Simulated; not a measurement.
## Run report: Al, single-point calculation

System: Al (slab, 3 atoms in the cell).
Method: DFT, PBE, norm-conserving pseudopotentials, the program's default files, scalar-relativistic, no spin polarisation.

It belongs to a series of runs on one base structure; here: norm-conserving files. Figures and captions count atoms from 1; the log counts them from 0 in places.

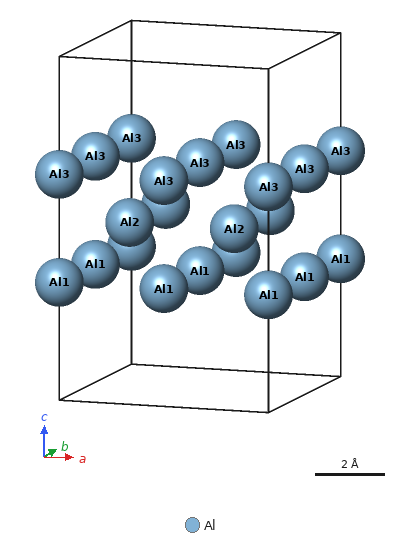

*The structure as given in the input (spheres-only view of the 2 × 2 repeat of the cell, with the vacuum cut short, seen slightly off an axis; atoms are numbered from 1 in the order of the input). An atom can appear more than once, as a periodic image.*

### The input
```yaml
crystal:
  lattice:
    - [3.2360515124, 0.0, 0.0]
    - [0.0, 3.2360515124, 0.0]
    - [0.0, 0.0, 19.2361]
  atoms:
    - { symbol: Al, position: [0.0, 0.0, 0.4166114019] }
    - { symbol: Al, position: [0.5, 0.5, 0.500000001] }
    - { symbol: Al, position: [0.0, 0.0, 0.5833885971] }
kpoints:
  mp_grid: { grid: [11, 11, 1] }
scf:
  occupations: { method: fermi_dirac, width: 0.1 }
hamiltonian:
  xc: pbe
  pseudopotentials: { kind: nc }
output:
  forces: true
  stress: true
  eigenvalues: true
efield:
  axis: 3
  amplitude: 0
  dipole_correction: true
```

Machine: 1 thread of Arm Neoverse V1, 24 GiB of memory available, shared host.

Launched with:
```bash
dft run input.yaml --threads 1 --pin off --max-ram 3584MiB --backend cpu --events-out ev --progress --plain --runs-dir out
```

### The program's output
```
Engine: dft, aarch64-unknown-linux-gnu
Pseudopotentials: kind: nc
Pseudopotential: Al, nc, valence charge 3, recommended cutoff 544.227725 eV (normal), Al.nc.paw
Functional definition: PBE
  parameter kappa = 0.804
  parameter beta = 0.06672455060314922
  exchange = pbe_x(kappa = kappa, mu = beta*pi^2/3)
  correlation = pbe_c(beta = beta)
Crystal: 3 atoms, lattice volume = 201.441 Å³
Basis set: ecut = 544.227725 eV, 5825 PW (Γ), exchange–correlation on 50×50×300 points (8 copies of the dense FFT grid, shifted against one another)
Bands: 9, of which v1, the nominal top of the filled ones, is band 5 counted from 1 (4 counted from 0)
Symmetry: 8 space group operations
k-points: 21 of 121
Non-local potential: Al, projectors of the file, l = 0: 2, l = 1: 2, l = 2: 2
Initial density: superposition of atomic densities (neutral atoms: chi_scale 0, normalization atom)
Initial wavefunctions: pseudopotential atomic-orbital guess
Functional: x = pbe(κ = 0.804, μ = 0.2195149727645171), c = pbe(β = 0.06672455060314922)
SCF iter   1: F=—  HF=-500.934340 eV  |F-HF|=—  |Δ(HF+E_count)|=         —  Δρ=1.55e-2  dr2=3.30e0  ethr=3.10e-3  p=0.000 e·Å  D=1.46e-14 V/Å  ΔV_dip=-0.00 eV  dr2_dipole=8.36e-10  V_vac-E_F(+/−)=6.03/6.03 eV  ⟨swp⟩=10.2  Hψ=2028  notcnv=0
efield: sawtooth ramp at fractional position 0.9500 (placed from the atoms, in the widest stretch of the axis that holds none; the zero of the levels goes with the place), width 0.1000; the density the first Hamiltonian is built on has a dipole p = 0.000 e·Å; the dipole correction subtracts the counter field D = 1.46e-14 V/Å, which shifts the + side's vacuum level by -0.00 eV against the − side's; the planar-averaged density in the ramp window peaks in size at 1.9e-8 e/Å³
preconditioner: auto → LDOS  [insulator: Δε(μ)=0.275 eV  Ē_g=6.698 eV  σ=0.100 eV  W_gap=0.57  n_scr=8 (ndim 8)  ℏωp=7.8 eV  f_vac=0.542  D(μ)=1.20/eV (n_scr^D=6)  ε∞_Penn≈2.4  β→1.0]
SCF iter   2: F=—  HF=-500.318221 eV  |F-HF|=—  |Δ(HF+E_count)|=   6.16e-1  Δρ=4.15e-3  dr2=2.02e-1  ethr=3.10e-3  p=0.000 e·Å  D=5.05e-5 V/Å  ΔV_dip=-0.00 eV  dr2_dipole=3.17e-7  V_vac-E_F(+/−)=3.70/3.70 eV  ⟨swp⟩=3.3  Hψ=556  notcnv=0
SCF iter   3: F=—  HF=-500.281532 eV  |F-HF|=—  |Δ(HF+E_count)|=   3.67e-2  Δρ=1.09e-3  dr2=2.88e-3  ethr=2.24e-3  p=-0.000 e·Å  D=-1.33e-6 V/Å  ΔV_dip=0.00 eV  dr2_dipole=9.53e-10  V_vac-E_F(+/−)=4.14/4.14 eV  ⟨swp⟩=2.1  Hψ=348  notcnv=0
SCF iter   4: F=—  HF=-500.280969 eV  |F-HF|=—  |Δ(HF+E_count)|=   5.63e-4  Δρ=4.40e-5  dr2=1.01e-5  ethr=3.20e-5  p=0.000 e·Å  D=2.04e-7 V/Å  ΔV_dip=-0.00 eV  dr2_dipole=9.24e-11  V_vac-E_F(+/−)=4.10/4.10 eV  ⟨swp⟩=2.5  Hψ=317  notcnv=0  defer=1
SCF iter   5: F=—  HF=-500.280928 eV  |F-HF|=—  |Δ(HF+E_count)|=   4.11e-5  Δρ=1.42e-5  dr2=5.97e-7  ethr=1.12e-7  p=-0.000 e·Å  D=-4.19e-7 V/Å  ΔV_dip=0.00 eV  dr2_dipole=1.54e-13  V_vac-E_F(+/−)=4.11/4.11 eV  ⟨swp⟩=2.6  Hψ=322  notcnv=0  defer=1
SCF iter   6: F=-500.280928 eV  HF=-500.280928 eV  |F-HF|=3.69e-9  |Δ(HF+E_count)|=   4.69e-8  Δρ=1.25e-6  dr2=1.04e-8  ethr=1.11e-9  p=-0.000 e·Å  D=-5.16e-8 V/Å  ΔV_dip=0.00 eV  dr2_dipole=2.97e-14  V_vac-E_F(+/−)=4.11/4.11 eV  ⟨swp⟩=10.7  Hψ=1297  notcnv=0
SCF 1 converged in 6 iterations: F = -500.280928 eV  dr2 = 1.04e-8
SCF converged after 6 iterations
Free energy (F): -500.280928 eV
Harris-Foulkes:  -500.280928 eV  (|F-HF|=3.69e-9)
Internal energy: -500.227158 eV  (E = F + TS)
E sigma→0 (E₀):  -500.254043 eV
Entropy (-TS):   -0.053770 eV (-17.923 meV/atom)
Fermi energy:    -1.084119 eV
Dipole field:    D = -0.000000 V/Å  (p = -0.000000 e·Å, saw-weighted, corrected)
Work function:   Φ+ = 4.1080 eV   Φ− = 4.1080 eV
Levels:          The Fermi level and band energies are counted from a zero that moves with the ramp; work functions are not
--- Per-component energies (eV) ---
  E_band       = -43.153744
  E_kinetic    = 63.283816
  E_local      = -1223.673867  (includes V_loc(G=0)·N_el)
  E_nonlocal   = 35.067982
  E_hartree    = 583.004047
  E_xc         = -397.857381
  E_vxc        = -83.842734  (∫ρ·V_xc dr)
  E_efield     = 0.000000  (sawtooth field / dipole correction)
  E_vefield    = 0.000000  (∫n·V_field dr)
  E_ewald      = 439.948244
  E_smearing   = -0.053770  (= −TS)
  E_closure    = 0.000000  (closes the sum)
  Σ components = -500.280928   (vs F -500.280928, Δ=0.00e0)
--- Forces (eV/Å), atoms counted from 1 ---
  atom   1  Al     0.00000000     0.00000000    -0.00184457
  atom   2  Al    -0.00000000     0.00000000    -0.00000012
  atom   3  Al    -0.00000000     0.00000000     0.00184497
  max |Σ_I F_I| component: 2.82e-7 eV/Å
--- Stress (GPa, compression-positive) ---
       -1.602855       0.000000       0.000000
        0.000000      -1.602855       0.000000
        0.000000       0.000000       0.004750
  P = ⅓ Tr σ = -1.0670 GPa (-10.670 kbar)
--- Band table (eV; the first three rows and the last of 21) ---
  k-point 0: bands = ["-10.8103", "-7.6529", "-3.8475", "-0.7641", "1.8432", "1.8432", "2.2856", "3.0748", "3.1069"]
  k-point 1: bands = ["-10.6942", "-7.5389", "-3.7379", "-0.6661", "0.2915", "1.9457", "2.4114", "3.1603", "3.4178"]
  k-point 2: bands = ["-10.3464", "-7.1977", "-3.4125", "-1.6919", "-0.4062", "1.4789", "2.2531", "2.7647", "3.5876"]
  k-point 20: bands = ["-5.1536", "-4.1211", "-3.6382", "-2.5020", "-2.1252", "-1.1174", "-0.6082", "0.6053", "1.0203"]
```

### Key numbers

- outcome: converged
- electrons treated: 9
- free energy: −500.2809 eV
- Fermi energy: −1.084 eV
- largest force (length of the vector): 0.002 eV/Å
- wall time: 5.8 s
- peak memory: 0.3 GiB
